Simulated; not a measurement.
# CH11FN2Si: molecular dynamics (part 3 of 5)

CH11FN2Si; UHF/STO-3G. It belongs to a series of runs on one base structure; here: dynamics from the start.

Geometry of the input (Å):
```
Si -0.4953  0.6608  -1.0487
C  0.8231  -1.0598  -0.9053
H  -1.3885  -0.0857  -1.9804
H  0.1033  1.6814  -1.8963
N  -1.6566  0.8585  0.2143
H  0.7297  0.7730  1.2137
F  0.7242  1.5350  0.2792
H  0.4982  -0.8004  0.4328
N  0.5710  -0.4502  1.7211
H  0.8833  -1.0315  -1.9953
H  1.8677  -0.9654  -0.6053
H  0.4494  -2.0690  -0.7180
H  -1.5442  1.6157  0.8677
H  -2.6252  0.7416  -0.0240
H  1.3541  -0.8342  2.2238
H  -0.2942  -0.5698  2.2208
```

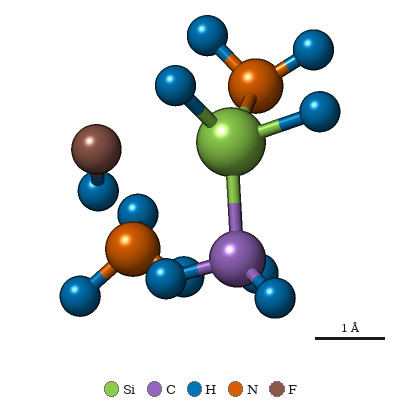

**Figure 1.** The geometry at step 44 of the log (ball-and-stick view, seen at a tilt).

Trajectory as extended XYZ, continued:
```
16
Properties=species:S:1:pos:R:3:forces:R:3 step=19 time_fs=9.5 energy=-14552.00840 temperature=1402.9
Si   -0.4697    0.6402   -1.0562    1.8840  -2.3496  -0.3705
C     0.7226   -0.9262   -0.9615   -1.2061  -0.0173  -3.0901
H    -1.2974   -0.0553   -2.0459    0.1381   0.9220   0.4945
H     0.1577    1.6578   -1.8272   -0.4478   0.3147  -0.1340
N    -1.7043    0.7691    0.2061   -1.9205   0.7767  -1.5046
H     0.7290    0.8305    1.1731    0.3786   2.2979  -3.2577
F     0.7909    1.4955    0.3105   -1.2390  -2.1776   2.6223
H     0.4413   -1.0451    0.7127    0.9085   4.4597   6.8614
N     0.5952   -0.3723    1.7660   -1.2796  -5.7873  -5.2435
H     0.6276   -1.2096   -2.0240    0.4507  -0.0983   0.6848
H     1.7898   -0.9200   -0.7854   -0.0369   0.6814   0.4498
H     0.3219   -1.8240   -0.4728   -0.0809   0.0871  -0.3830
H    -1.6927    1.6862    0.6629    0.3031   0.2098   0.4853
H    -2.6442    0.8115   -0.3105    1.8254  -0.4226   1.2056
H     1.4023   -0.8848    2.1630   -0.0232   0.4358   0.6192
H    -0.2492   -0.7069    2.2698    0.3455   0.6675   0.5605
16
Properties=species:S:1:pos:R:3:forces:R:3 step=22 time_fs=11.0 energy=-14551.89297 temperature=1342.4
Si   -0.4584    0.6283   -1.0551    1.4086  -0.6930  -1.3196
C     0.7014   -0.8981   -0.9872   -1.5208  -1.5470  -2.6300
H    -1.3194   -0.0152   -2.0938    0.5009   0.9329   1.0789
H     0.1326    1.6879   -1.8411   -0.5645  -0.1643   0.2694
N    -1.7110    0.7605    0.2043   -2.6151   1.4920  -1.5428
H     0.7410    0.7669    1.2592    0.2679   3.5460  -4.7630
F     0.7984    1.4933    0.3103   -1.4650  -3.1585   3.4126
H     0.4350   -1.0551    0.8233    0.9276   4.1181   4.8610
N     0.5983   -0.3627    1.7755   -1.2547  -8.4710  -1.6203
H     0.6205   -1.2958   -2.0269    0.5450   0.6616   1.0253
H     1.7593   -0.8349   -0.7789   -0.0233   0.2760   0.4156
H     0.2546   -1.7675   -0.4521    0.5627   0.6969  -0.3107
H    -1.7027    1.7051    0.6613    0.2128  -0.8741  -0.2070
H    -2.6576    0.7999   -0.3566    2.6725  -0.2905   1.9177
H     1.4471   -0.9017    2.1840   -1.7901   1.7738  -0.1708
H    -0.2773   -0.7232    2.3121    2.1355   1.7013  -0.4161
16
Properties=species:S:1:pos:R:3:forces:R:3 step=25 time_fs=12.5 energy=-14552.74746 temperature=1796.9
Si   -0.4461    0.6158   -1.0551   -0.0028   0.6467  -2.3069
C     0.6775   -0.8728   -1.0175   -0.8570  -2.5247  -1.2183
H    -1.3310    0.0445   -2.1192    0.5388   0.6585   1.2132
H     0.0957    1.7149   -1.8492   -0.4298  -0.4226   0.7178
N    -1.7215    0.7540    0.2003   -0.5806   1.5350  -0.7222
H     0.7588    0.7781    1.2445    0.1450   3.6865  -4.8942
F     0.8043    1.4876    0.3140   -1.2015  -3.1481   3.5661
H     0.4470   -0.9833    1.0299   -0.2228  -0.9116  -2.8377
N     0.5996   -0.3653    1.7827    0.0690  -3.8872   5.3773
H     0.6249   -1.3682   -2.0090    0.5487   1.1763   0.5822
H     1.7277   -0.7438   -0.7638   -0.3840  -0.1616   0.2332
H     0.1990   -1.6965   -0.4378    0.9637   0.9649  -0.0677
H    -1.7081    1.7066    0.6560    0.1039  -1.1988  -0.4163
H    -2.6174    0.7820   -0.3638    1.0915  -0.1209   1.1579
H     1.4561   -0.8825    2.2026   -1.8469   1.8699  -0.1272
H    -0.2624   -0.7043    2.3473    2.0649   1.8379  -0.2572
16
Properties=species:S:1:pos:R:3:forces:R:3 step=28 time_fs=14.0 energy=-14552.66503 temperature=1767.7
Si   -0.4338    0.6038   -1.0568   -2.1166   1.7503  -2.9844
C     0.6523   -0.8519   -1.0501    0.6835  -2.2239   0.4442
H    -1.3316    0.1180   -2.1191    0.2664   0.1566   0.8780
H     0.0501    1.7333   -1.8420   -0.0417  -0.3616   1.0138
N    -1.7325    0.7498    0.1951    3.4748   0.6175   0.7242
H     0.7798    0.8655    1.1286    0.0193   1.4304  -1.8853
F     0.8088    1.4784    0.3216   -0.5908  -0.9826   1.2362
H     0.4509   -0.9427    1.1658   -2.2940  -8.9113 -11.8922
N     0.6012   -0.3729    1.7988    2.1796   6.1746  11.7951
H     0.6409   -1.4163   -1.9795    0.4233   1.0872  -0.3862
H     1.6879   -0.6563   -0.7439   -0.7036  -0.6127  -0.0649
H     0.1632   -1.6062   -0.4247    0.8231   0.3695   0.3225
H    -1.7113    1.6840    0.6428    0.0035  -0.4223  -0.0068
H    -2.5570    0.7616   -0.3484   -2.3359  -0.0056  -0.9429
H     1.4284   -0.8249    2.2199   -0.0194   0.7720   0.7408
H    -0.2059   -0.6471    2.3787    0.2284   1.1618   1.0081
16
Properties=species:S:1:pos:R:3:forces:R:3 step=31 time_fs=15.5 energy=-14552.67561 temperature=1762.9
Si   -0.4231    0.5932   -1.0608   -3.9132   3.0293  -2.8745
C     0.6282   -0.8349   -1.0819    2.1147  -1.4930   1.5141
H    -1.3268    0.1947   -2.1009   -0.2724  -0.4658   0.1314
H     0.0036    1.7444   -1.8136    0.4566  -0.0067   0.9476
N    -1.7385    0.7465    0.1910    4.9384  -0.8905   0.5953
H     0.8009    0.9696    0.9911   -0.1512  -7.8996  10.7189
F     0.8127    1.4688    0.3296   -0.0779   8.1374 -10.7453
H     0.4160   -1.0541    1.0930    0.1591   0.1776  -0.0475
N     0.6054   -0.3736    1.8297   -0.5446   0.1828  -2.4732
H     0.6660   -1.4416   -1.9580    0.2604   0.6082  -1.1795
H     1.6338   -0.5817   -0.7253   -0.4908  -0.9121  -0.3136
H     0.1446   -1.5087   -0.4051    0.3433  -0.6612   0.4510
H    -1.7143    1.6535    0.6299   -0.0615   0.9752   0.6580
H    -2.5428    0.7408   -0.3510   -3.3040   0.0348  -1.5912
H     1.4024   -0.7520    2.2537    2.7497  -0.9390   1.8351
H    -0.1459   -0.5658    2.4324   -2.2066   0.1229   2.3732
16
Properties=species:S:1:pos:R:3:forces:R:3 step=34 time_fs=17.0 energy=-14552.52732 temperature=1673.8
Si   -0.4154    0.5849   -1.0669   -4.8637   4.5137  -1.9752
C     0.6078   -0.8208   -1.1110    2.7004  -1.6613   1.8153
H    -1.3280    0.2615   -2.0800   -0.7988  -0.9810  -0.6928
H    -0.0330    1.7556   -1.7653    0.8831   0.4866   0.5265
N    -1.7375    0.7419    0.1874    1.9089  -1.6346  -1.3932
H     0.8196    0.9331    1.0448   -0.1130  -3.4583   4.6012
F     0.8164    1.4670    0.3273   -0.1949   3.4769  -4.7199
H     0.3811   -1.1748    1.0037    1.3167   4.1864   5.6917
N     0.6091   -0.3735    1.8585   -1.5398  -3.6289  -5.5564
H     0.6967   -1.4534   -1.9605    0.0663   0.3466  -1.0941
H     1.5702   -0.5263   -0.7131    0.3262  -0.9035  -0.3655
H     0.1337   -1.4248   -0.3767    0.0163  -1.3405   0.0548
H    -1.7187    1.6422    0.6302   -0.1111   1.3305   0.6859
H    -2.5922    0.7210   -0.3829   -0.0914   0.2208   0.4973
H     1.4290   -0.6959    2.3236    1.9116  -0.8954   0.9439
H    -0.1274   -0.4800    2.5322   -1.4168  -0.0579   0.9806
16
Properties=species:S:1:pos:R:3:forces:R:3 step=38 time_fs=19.0 energy=-14551.59613 temperature=1178.0
Si   -0.4110    0.5795   -1.0774   -5.3461   6.3976  -1.0076
C     0.5881   -0.8072   -1.1448    2.5743  -3.2162   2.0662
H    -1.3555    0.3178   -2.0756   -0.7020  -1.1204  -0.9728
H    -0.0524    1.7875   -1.6857    0.9773   0.7440  -0.1826
N    -1.7320    0.7324    0.1796   -0.8591  -0.2663  -1.4405
H     0.8378    0.7866    1.2418   -0.6190   2.8914  -4.8470
F     0.8209    1.4696    0.3173   -0.3077  -3.5435   4.0302
H     0.3765   -1.2021    1.0658    1.1224   3.8177   5.2657
N     0.6108   -0.3819    1.8861   -0.0618  -3.8905   1.1752
H     0.7387   -1.4561   -1.9960   -0.2884   0.5891  -0.0617
H     1.5002   -0.4812   -0.7084    1.4665  -0.6080  -0.2668
H     0.1206   -1.3571   -0.3404    0.1663  -1.4274  -0.9100
H    -1.7280    1.6630    0.6485   -0.0545  -0.5299  -0.4238
H    -2.6544    0.7027   -0.4050    2.5202   0.3815   1.9889
H     1.5114   -0.6463    2.4374   -2.0003   0.0714  -1.7507
H    -0.1380   -0.3678    2.6838    1.4118  -0.2908  -2.6627
16
Properties=species:S:1:pos:R:3:forces:R:3 step=41 time_fs=20.5 energy=-14551.61034 temperature=1177.3
Si   -0.4125    0.5810   -1.0863   -5.8183   7.0253  -1.3615
C     0.5789   -0.8033   -1.1658    2.7641  -3.6507   2.6256
H    -1.3935    0.3324   -2.0957    0.0296  -0.8002  -0.4813
H    -0.0428    1.8290   -1.6287    0.6672   0.3232  -0.4533
N    -1.7288    0.7244    0.1711   -0.2786   0.7244  -0.1124
H     0.8376    0.7378    1.2862   -0.6309   3.3814  -5.5908
F     0.8240    1.4676    0.3143   -0.3801  -4.2872   4.6699
H     0.4003   -1.1305    1.2417   -0.3813  -0.9422   0.3348
N     0.6117   -0.3949    1.9078    1.8839   1.3857   7.2840
H     0.7638   -1.4441   -2.0272   -0.5016   0.6782   0.3728
H     1.4810   -0.4638   -0.7121    1.4436  -0.6075  -0.3842
H     0.1147   -1.3421   -0.3334    0.4135  -1.2816  -1.3683
H    -1.7364    1.6707    0.6549    0.1163  -1.4762  -0.8804
H    -2.6453    0.6979   -0.3762    1.7377   0.2248   1.2649
H     1.5341   -0.6102    2.4862   -2.7484   0.0337  -2.4321
H    -0.1185   -0.2905    2.7406    1.6832  -0.7311  -3.4876
16
Properties=species:S:1:pos:R:3:forces:R:3 step=44 time_fs=22.0 energy=-14551.91893 temperature=1360.4
Si   -0.4185    0.5879   -1.0962   -6.3549   6.5992  -2.3039
C     0.5747   -0.8059   -1.1821    3.2906  -2.7589   3.1487
H    -1.4308    0.3300   -2.1260    0.8180  -0.3374   0.1233
H    -0.0191    1.8770   -1.5811    0.2575  -0.3893  -0.4615
N    -1.7259    0.7175    0.1624    2.5205   0.6953   1.3793
H     0.8243    0.7611    1.2120   -0.3021   3.2425  -4.8679
F     0.8266    1.4608    0.3166   -0.2555  -4.0715   4.6134
H     0.4126   -1.0903    1.4177   -3.0575  -9.5677  -6.4946
N     0.6157   -0.4049    1.9408    4.0673  10.3429  10.8590
H     0.7783   -1.4182   -2.0514   -0.5630   0.4228   0.1425
H     1.4917   -0.4598   -0.7244    0.7330  -0.8298  -0.6156
H     0.1172   -1.3549   -0.3549    0.4419  -1.2348  -1.2158
H    -1.7421    1.6490    0.6437    0.3364  -1.0153  -0.4673
H    -2.6025    0.6976   -0.3222   -1.1902  -0.1483  -0.6588
H     1.5015   -0.5737    2.4854   -0.9152  -0.3221  -1.3418
H    -0.0655   -0.2282    2.7262    0.1733  -0.6276  -1.8390
16
Properties=species:S:1:pos:R:3:forces:R:3 step=47 time_fs=23.5 energy=-14553.26509 temperature=2069.1
Si   -0.4294    0.5999   -1.1080   -6.2777   5.3720  -3.1105
C     0.5763   -0.8134   -1.1927    3.5068  -1.2325   3.1313
H    -1.4511    0.3202   -2.1541    1.2559   0.0580   0.4694
H     0.0103    1.9168   -1.5433   -0.1103  -0.9558  -0.4443
N    -1.7191    0.7115    0.1558    4.2835  -0.5017   1.4098
H     0.8047    0.8483    1.0414    0.0172  -1.3315   1.6687
F     0.8289    1.4496    0.3237    0.0008   0.7003  -0.9720
H     0.3702   -1.2189    1.4830   -0.6582  -1.4903  -0.3504
N     0.6251   -0.4016    1.9879    0.3109   1.8500  -2.9998
H     0.7810   -1.3833   -2.0732   -0.5020   0.0422  -0.4727
H     1.5183   -0.4735   -0.7495    0.0577  -0.9710  -0.6311
H     0.1289   -1.3944   -0.4019    0.2491  -1.2774  -0.6389
H    -1.7408    1.6075    0.6237    0.4974   0.7029   0.6294
H    -2.5841    0.6941   -0.2812   -3.0937  -0.4983  -1.7917
H     1.4546   -0.5448    2.4593    3.7139  -1.0158   1.6601
H    -0.0125   -0.1774    2.6772   -3.2514   0.5490   2.4428
16
Properties=species:S:1:pos:R:3:forces:R:3 step=50 time_fs=25.0 energy=-14552.24608 temperature=1549.5
Si   -0.4451    0.6160   -1.1221   -4.9768   3.8500  -3.1129
C     0.5843   -0.8231   -1.1978    2.9502  -0.1991   2.3028
H    -1.4452    0.3114   -2.1728    1.1717   0.2659   0.3964
H     0.0375    1.9367   -1.5154   -0.3829  -1.0830  -0.6080
N    -1.7062    0.7047    0.1511    1.4301  -1.4801  -0.2947
H     0.7831    0.8900    0.9229   -0.6039 -10.7137  12.1249
F     0.8314    1.4401    0.3289    0.8613  10.0364 -10.8887
H     0.3116   -1.3878    1.5320    1.4316   4.8112   2.9234
N     0.6353   -0.3949    2.0318   -2.1450  -4.6042  -7.8685
H     0.7728   -1.3471   -2.1046   -0.4590  -0.0445  -0.7670
H     1.5470   -0.5077   -0.7876   -0.0999  -0.8322  -0.3000
H     0.1460   -1.4612   -0.4627    0.0797  -1.1522  -0.0621
H    -1.7290    1.5804    0.6165    0.4651   1.8180   1.2556
H    -2.6238    0.6806   -0.2744   -0.4872  -0.4679  -0.5252
H     1.4801   -0.5366    2.4649    3.9006  -0.9777   2.3356
H    -0.0235   -0.1162    2.6743   -3.1357   0.7731   3.0886
16
Properties=species:S:1:pos:R:3:forces:R:3 step=53 time_fs=26.5 energy=-14553.63895 temperature=2287.0
Si   -0.4645    0.6350   -1.1385   -2.5784   2.2692  -1.9889
C     0.5974   -0.8334   -1.1988    1.5288  -0.3261   0.8986
H    -1.4149    0.3079   -2.1836    0.5704   0.2571  -0.0954
H     0.0567    1.9342   -1.5009   -0.4871  -0.6942  -0.9337
N    -1.6912    0.6959    0.1461   -1.7305  -0.4009  -0.5244
H     0.7530    0.7512    1.0111    0.4414   0.3962  -0.0067
F     0.8345    1.4394    0.3244   -0.2589  -1.1439   1.0654
H     0.2813   -1.4614    1.6388    1.8550   5.7662   2.6656
N     0.6425   -0.3946    2.0648   -1.7206  -4.8334  -2.2853
H     0.7546   -1.3112   -2.1513   -0.4611   0.2456  -0.3029
H     1.5745   -0.5595   -0.8319    0.2439  -0.4741   0.1956
H     0.1653   -1.5519   -0.5256    0.1872  -0.4978   0.0129
H    -1.7075    1.5880    0.6337    0.2989   0.5195   0.4494
H    -2.6743    0.6574   -0.2791    2.2730  -0.1504   0.7735
H     1.5797   -0.5478    2.5159   -1.3726   0.0276   0.2686
H    -0.0944   -0.0421    2.7312    1.2104  -0.9606  -0.1922
16
Properties=species:S:1:pos:R:3:forces:R:3 step=56 time_fs=28.0 energy=-14553.07487 temperature=1992.4
Si   -0.4859    0.6558   -1.1564    0.1230   0.7254  -0.2063
C     0.6133   -0.8444   -1.1981   -0.0912  -0.9849  -0.4593
H    -1.3728    0.3097   -2.1968   -0.2995   0.0719  -0.7825
H     0.0657    1.9173   -1.5065   -0.4100   0.0170  -1.2426
N    -1.6786    0.6866    0.1405   -2.4468   1.2311   0.5061
H     0.7308    0.6029    1.1187    0.9771   4.4811  -4.2069
F     0.8374    1.4383    0.3201   -1.0644  -5.3851   4.7831
H     0.2892   -1.4154    1.8007    1.1533   3.4478   0.9580
N     0.6470   -0.4015    2.0940   -0.6395  -2.2167   2.3941
H     0.7266   -1.2699   -2.2039   -0.3506   0.5417   0.4931
H     1.6071   -0.6215   -0.8723    0.5375  -0.1361   0.5220
H     0.1889   -1.6526   -0.5888    0.4431   0.5558  -0.2075
H    -1.6796    1.6060    0.6602    0.0848  -1.2934  -0.6680
H    -2.6798    0.6309   -0.2689    2.6123   0.1132   1.0080
H     1.6548   -0.5590    2.5745   -4.1208   0.7058  -1.0029
H    -0.1433    0.0130    2.7870    3.4917  -1.8745  -1.8884
16
Properties=species:S:1:pos:R:3:forces:R:3 step=59 time_fs=29.5 energy=-14552.85888 temperature=1872.0
Si   -0.5073    0.6772   -1.1746    1.8608  -0.9737   0.9736
C     0.6291   -0.8570   -1.1983   -0.8475  -1.0651  -1.2992
H    -1.3366    0.3131   -2.2263   -0.8946  -0.0800  -1.1399
H     0.0661    1.9006   -1.5383   -0.1974   0.6523  -1.2332
N    -1.6694    0.6790    0.1356   -0.5176   1.8782   1.3955
H     0.7290    0.5465    1.1406    0.9957   5.0595  -4.7310
F     0.8392    1.4314    0.3210   -1.2354  -5.8993   5.0373
H     0.3185   -1.3048    1.9819   -1.5687  -4.3316  -1.3932
N     0.6508   -0.4113    2.1267    1.8748   4.9381   4.6196
H     0.6915   -1.2175   -2.2465   -0.0623   0.5485   0.9418
H     1.6501   -0.6867   -0.9021    0.1587   0.0471   0.4675
H     0.2216   -1.7418   -0.6560    0.4730   1.3639  -0.2170
H    -1.6499    1.5986    0.6738   -0.1368  -1.7586  -0.9427
H    -2.6331    0.6064   -0.2385    0.5112   0.1157   0.3119
H     1.6460   -0.5557    2.6132   -3.7867   0.9311  -1.0630
H    -0.1208    0.0299    2.8051    3.3727  -1.4262  -1.7281
16
Properties=species:S:1:pos:R:3:forces:R:3 step=62 time_fs=31.0 energy=-14553.56881 temperature=2258.5
Si   -0.5273    0.6978   -1.1920    2.2869  -2.6158   0.6762
C     0.6435   -0.8715   -1.2007   -0.6930  -0.2030  -1.5801
H    -1.3187    0.3152   -2.2790   -0.8474  -0.0066  -0.7103
H     0.0622    1.8971   -1.5959   -0.0476   0.7887  -0.7765
N    -1.6609    0.6742    0.1328    2.6506   1.2275   1.3603
H     0.7482    0.5975    1.0625    0.7764   4.2613  -3.7047
F     0.8396    1.4178    0.3276   -0.9203  -4.8282   4.1812
H     0.3162   -1.2807    2.1376   -2.5346  -7.0241  -1.4565
N     0.6572   -0.4140    2.1658    1.8747   5.7320   0.5487
H     0.6551   -1.1538   -2.2699    0.3149   0.2615   0.7564
H     1.6958   -0.7508   -0.9222   -0.6520   0.2205   0.1945
H     0.2639   -1.8028   -0.7274    0.1183   1.4449   0.1157
H    -1.6229    1.5560    0.6688   -0.2688  -0.5125  -0.0820
H    -2.5776    0.5839   -0.2021   -2.7033  -0.1775  -0.7188
H     1.5612   -0.5331    2.6318    0.0983   0.6356   0.5543
H    -0.0298    0.0189    2.7894    0.5469   0.7956   0.6416
16
Properties=species:S:1:pos:R:3:forces:R:3 step=66 time_fs=33.0 energy=-14552.64438 temperature=1754.8
Si   -0.5513    0.7221   -1.2147    2.3943  -3.6847  -1.0157
C     0.6609   -0.8907   -1.2083   -0.4181   1.8282  -1.5544
H    -1.3206    0.3188   -2.3684   -0.2609   0.2552   0.5861
H     0.0546    1.9163   -1.6957   -0.1786   0.1778   0.1494
N    -1.6437    0.6701    0.1316    1.2076  -1.1351  -1.0354
H     0.7954    0.7635    0.8741   -0.4390 -10.2625   8.9643
F     0.8387    1.3935    0.3418    0.4042   9.9389  -8.3211
H     0.2512   -1.4252    2.2982    1.4114   3.0260  -1.0229
N     0.6681   -0.4087    2.2169   -3.3322  -6.1196  -5.8626
H     0.6183   -1.0620   -2.2792    0.7422  -0.3066  -0.1302
H     1.7337   -0.8278   -0.9431   -1.1090   0.6026  -0.0343
H     0.3213   -1.8399   -0.8164   -0.7228   0.4424   0.7643
H    -1.5958    1.4925    0.6666   -0.2695   2.0442   1.6694
H    -2.5863    0.5483   -0.1743   -1.4311  -0.0662  -0.1475
H     1.4791   -0.4864    2.6883    5.8344  -0.3526   3.1216
H     0.0887    0.0443    2.8064   -3.8328   3.6120   3.8690
```

Timing: the run behind this (16 atoms in its input) took 2.3 min of wall time on one thread of Arm Neoverse V2. The command was `dft run input.yaml --threads 1 --pin off --max-ram 2048MiB --backend cpu --events-out ev --progress --plain --runs-dir out`. The host was shared, and the program was a development build.
